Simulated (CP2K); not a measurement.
# C2H9FSi2 (SMILES C[Si](C)(F)[SiH3]): PM6

Aim: the vertical ionisation energy of C2H9FSi2 at PM6, from 2 runs. 

The results are computed with CP2K 2026.2.

1 further run of the same task is left out (it didn't finish).

## Step 1: Starting point

C2H9FSi2 has 14 atoms, charge 0, and is taken as a singlet. SMILES: `C[Si](C)(F)[SiH3]`. The shape comes from a force field and isn't a relaxed structure.

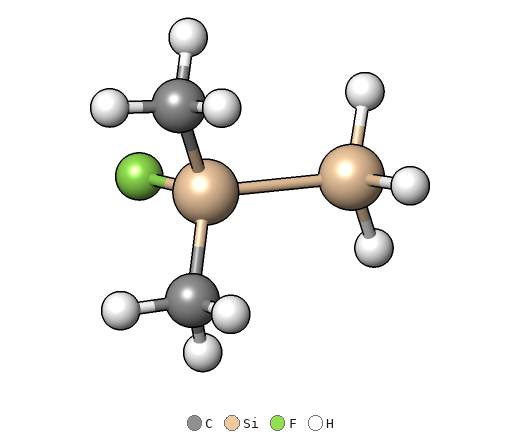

Viewed from a chosen angle; carbon grey, silicon light orange, fluorine green, hydrogen white.

## Step 2: Energy and gradient at PM6

Contents of molecule.xyz:

```xyz
14

C     -1.700500     0.515700     0.167100
Si     0.018600     0.414900    -0.363700
C      1.146800     1.027000     0.934000
F      0.303900     1.344200    -1.670200
Si     0.502700    -1.802100    -0.850400
H     -1.952700    -0.016300     1.051300
H     -1.979500     1.602600     0.384200
H     -2.385800     0.233900    -0.641000
H      0.983400     2.091300     1.230400
H      2.224600     0.955700     0.646700
H      1.065700     0.448900     1.893300
H      0.319000    -2.608700     0.408600
H      1.865600    -1.927100    -1.284200
H     -0.424900    -2.309200    -1.877200
```

Contents of mol.inp:

```
&GLOBAL
  PROJECT mol
  RUN_TYPE ENERGY_FORCE
  PRINT_LEVEL MEDIUM
&END GLOBAL
&FORCE_EVAL
  METHOD QS
  &DFT
    ! Quickstep
    &QS
      METHOD PM6
      EPS_DEFAULT 1.0E-10
      &SE
        &COULOMB
          CUTOFF [angstrom] 50
          RC_RANGE [angstrom] 0
        &END COULOMB
        &EXCHANGE
          CUTOFF [angstrom] 50
          RC_RANGE [angstrom] 0
        &END EXCHANGE
      &END SE
    &END QS
    ! no periodic images
    &POISSON
      PERIODIC NONE
      POISSON_SOLVER ANALYTIC
    &END POISSON
    &SCF
      SCF_GUESS ATOMIC
      EPS_SCF 1.0E-06
      MAX_SCF 40
      &OT
        MINIMIZER DIIS
        PRECONDITIONER FULL_ALL
      &END OT
      &OUTER_SCF
        EPS_SCF 1.0E-06
        MAX_SCF 5
      &END OUTER_SCF
    &END SCF
    &PRINT
      &MOMENTS
        PERIODIC F
        REFERENCE COM
        MAX_MOMENT 1
      &END MOMENTS
      &MO_CUBES
        NLUMO 5
        NHOMO -1
        WRITE_CUBE F
      &END MO_CUBES
      &HIRSHFELD OFF
      &END HIRSHFELD
    &END PRINT
  &END DFT
  &SUBSYS
    &CELL
      ABC 12.6 12.7 11.8
      PERIODIC NONE
    &END CELL
    &TOPOLOGY
      COORD_FILE_NAME molecule.xyz
      COORD_FILE_FORMAT XYZ
      &CENTER_COORDINATES
      &END CENTER_COORDINATES
    &END TOPOLOGY
  &END SUBSYS
  &PRINT
    &FORCES ON
    &END FORCES
  &END PRINT
&END FORCE_EVAL
```

Launch:

```console
OMP_NUM_THREADS=1 cp2k.psmp -i mol.inp -o mol.out
```

Log:

```text
CP2K| version string:                                       CP2K version 2026.2
[...]
 GLOBAL| Method name                                                        CP2K
[...]
 GLOBAL| Run type                                                   ENERGY_FORCE
[...]
                             - Atoms:                                         14
[...]
                             - Spherical basis functions:                     39
[...]
 Number of electrons:                                                         32
[...]
     1 OT DIIS     0.15E+00    0.0     0.24645470       -29.4940772096 -2.95E+01
[...]
     8 OT DIIS     0.15E+00    0.0     0.00000051       -36.2574330769 -5.04E-10
  *** SCF run converged in     8 steps ***
  Core-core repulsion energy [eV]:                           2135.19757999054400
  Core Hamiltonian energy [eV]:                             -1603.36206560912183
  Two-electron integral energy [eV]:                        -3036.90088698251657
  Electronic energy [eV]:                                   -3121.81250910038034
  Total energy [eV]:                                         -986.61492910983623
  Atomic reference energy [eV]:                               982.01470842972833
  Heat of formation [kcal/mol]:                              -106.08361743590369
[...]
 SE_DIPOLE| Moment [Debye]          0.69773911       0.37505617      -2.11499828
 SE_DIPOLE| Derivative [a.u.]       0.00000000       0.00000000       0.00000000
 *** WARNING in qs_scf_post_se.F:140 :: Printing of MO cube files not ***
 *** implemented for Semi-Empirical method.                           ***
 ENERGY| Total FORCE_EVAL ( QS ) energy [hartree]            -36.257433076979254
 FORCES| Atomic forces [hartree/bohr]
 FORCES|   Atom     x               y               z               |f|
 FORCES|      1 -2.39065423E-02  3.38340465E-02 -7.62339137E-03   4.21234087E-02
 FORCES|      2  2.65367579E-02 -2.75908120E-02 -1.92239421E-02   4.28370445E-02
 FORCES|      3  1.77483563E-02  6.74468545E-03  2.16603755E-02   2.88039372E-02
 FORCES|      4 -4.95881942E-03 -7.35903435E-03  6.93671086E-03   1.12633580E-02
 FORCES|      5 -1.97181071E-02  3.73764523E-02  1.66660889E-02   4.54264401E-02
 FORCES|      6 -2.59701472E-03 -1.23359677E-02  1.52187637E-02   1.97618662E-02
 FORCES|      7  5.13044450E-03 -1.25557360E-02 -2.07346063E-03   1.37210497E-02
 FORCES|      8 -4.22719905E-03 -4.33974869E-03 -3.22234023E-03   6.86193173E-03
 FORCES|      9 -6.70735686E-04 -6.42461826E-03 -4.65105811E-03   7.95977058E-03
 FORCES|     10 -6.39125042E-03  7.79889605E-04 -1.01624596E-03   6.51836372E-03
 FORCES|     11 -2.33325270E-03  2.32821791E-03 -8.42464156E-03   9.04650497E-03
 FORCES|     12  2.88718250E-04  3.50891901E-04 -2.05619658E-03   2.10580810E-03
 FORCES|     13  1.83587802E-02 -5.34723602E-03 -6.76746233E-03   2.02838924E-02
[...]
```

Wall time 1 s (1 thread of Arm Neoverse N1, shared host); peak memory 0.14 GiB.

## Step 3: The doublet cation at the same level

molecule.xyz is that of step 2.

Contents of molecule.inp:

```
&GLOBAL
   PROJECT molecule
   RUN_TYPE ENERGY_FORCE
   PRINT_LEVEL MEDIUM
&END GLOBAL

&FORCE_EVAL
   METHOD Quickstep
   &DFT
      CHARGE 1
      MULTIPLICITY 2
      UKS T
      ! Quickstep
      &QS
         METHOD PM6
         EPS_DEFAULT 1.0E-10
         &SE
            &COULOMB
               CUTOFF [angstrom] 50
               RC_RANGE [angstrom] 0
            &END COULOMB
            &EXCHANGE
               CUTOFF [angstrom] 50
               RC_RANGE [angstrom] 0
            &END EXCHANGE
         &END SE
      &END QS
      &POISSON
         PERIODIC NONE
         POISSON_SOLVER ANALYTIC
      &END POISSON
      &SCF
         SCF_GUESS ATOMIC
         EPS_SCF 1.0E-06
         MAX_SCF 50
         &OT ON
            MINIMIZER DIIS
            PRECONDITIONER FULL_ALL
         &END OT
         &OUTER_SCF
            EPS_SCF 1.0E-06
            MAX_SCF 10
         &END OUTER_SCF
      &END SCF
      &PRINT
         &MOMENTS
            PERIODIC F
            REFERENCE COM
            MAX_MOMENT 1
         &END MOMENTS
         &MO_CUBES
            NLUMO 5
            NHOMO -1
            WRITE_CUBE F
         &END MO_CUBES
         &HIRSHFELD OFF
         &END HIRSHFELD
      &END PRINT
   &END DFT
   &SUBSYS
      &CELL
         ABC [angstrom] 12.6 12.7 11.8
         PERIODIC NONE
      &END CELL
      &TOPOLOGY
         COORD_FILE_NAME molecule.xyz
         COORD_FILE_FORMAT XYZ
         &CENTER_COORDINATES
         &END CENTER_COORDINATES
      &END TOPOLOGY
   &END SUBSYS
   &PRINT
      &FORCES ON
      &END FORCES
   &END PRINT
&END FORCE_EVAL
```

Launch:

```console
OMP_NUM_THREADS=1 cp2k.psmp molecule.inp > molecule.out
```

Log:

```text
CP2K| version string:                                       CP2K version 2026.2
[...]
 GLOBAL| Method name                                                        CP2K
[...]
 GLOBAL| Run type                                                   ENERGY_FORCE
[...]
                             - Atoms:                                         14
[...]
                             - Spherical basis functions:                     39
[...]
 Number of electrons:                                                         16
[...]
     1 OT DIIS     0.15E+00    0.0     0.12671874       -29.1881790590 -2.92E+01
[...]
     9 OT DIIS     0.15E+00    0.0     0.00000068       -35.9553361881 -4.73E-10
  *** SCF run converged in     9 steps ***
  Core-core repulsion energy [eV]:                           2135.19757999054400
  Core Hamiltonian energy [eV]:                             -1582.14141979291890
  Two-electron integral energy [eV]:                        -3062.90122980676642
  Electronic energy [eV]:                                   -3113.59203469630256
  Total energy [eV]:                                         -978.39445470575822
  Atomic reference energy [eV]:                               982.01470842972833
  Heat of formation [kcal/mol]:                                83.48504077972873
[...]
 SE_DIPOLE| Moment [Debye]          0.29515350       3.04813683      -2.07506961
 SE_DIPOLE| Derivative [a.u.]       0.00000000       0.00000000       0.00000000
 *** WARNING in qs_scf_post_se.F:140 :: Printing of MO cube files not ***
 *** implemented for Semi-Empirical method.                           ***
 ENERGY| Total FORCE_EVAL ( QS ) energy [hartree]            -35.955336188435325
 FORCES| Atomic forces [hartree/bohr]
 FORCES|   Atom     x               y               z               |f|
 FORCES|      1 -6.82036235E-03  1.37059858E-02 -1.71910687E-02   2.30196488E-02
 FORCES|      2  1.69970271E-02  1.93889678E-02 -1.02771847E-02   2.77570086E-02
 FORCES|      3  1.46612929E-02 -1.57649548E-02  7.90890158E-03   2.29355190E-02
 FORCES|      4 -5.06537150E-03 -1.98127480E-02  1.25595986E-02   2.39988852E-02
 FORCES|      5 -1.18546026E-02 -5.89080699E-03  1.19250222E-02   1.78168281E-02
 FORCES|      6 -5.71860329E-03 -1.20671296E-02  1.83194099E-02   2.26697776E-02
 FORCES|      7  6.23134668E-03 -8.18255442E-03 -2.15013132E-03   1.05074708E-02
 FORCES|      8 -9.65111685E-03 -2.89095621E-03 -3.85720592E-03   1.07879434E-02
 FORCES|      9 -2.82825087E-03 -2.59649682E-03 -5.71437303E-03   6.88439234E-03
 FORCES|     10 -2.18469446E-03  3.46205383E-03  8.98536868E-04   4.19119018E-03
 FORCES|     11 -1.42095357E-03  3.19263850E-03 -4.41024624E-03   5.62692825E-03
 FORCES|     12 -1.92016259E-03  1.15517458E-02 -1.82560764E-04   1.17116687E-02
 FORCES|     13  1.55736385E-02  8.31730710E-03 -4.44504973E-03   1.82064352E-02
[...]
```

Wall time 1.9 s (1 thread of Arm Neoverse N1, shared host); peak memory 0.14 GiB.

## Step 4: Summary of results

Level: PM6.

```
                                                   quantity            value
                             singlet C2H9FSi2: total energy     -36.25743 Eh
                            singlet C2H9FSi2: dipole moment           2.26 D
singlet C2H9FSi2: heat of formation at this unrelaxed shape  -106.1 kcal/mol
                 singlet C2H9FSi2: largest force on an atom       2.336 eV/Å
                               doublet cation: total energy     -35.95534 Eh
  doublet cation: heat of formation at this unrelaxed shape    83.5 kcal/mol
                   doublet cation: largest force on an atom       1.427 eV/Å
         vertical ionisation energy (to the doublet cation)         8.220 eV
```

**Reading.** Removing an electron at fixed nuclei costs 8.22 eV (190 kcal/mol). The largest force (singlet C2H9FSi2) is 2.34 eV/Å: the shape isn't a stationary point for this species at this level.
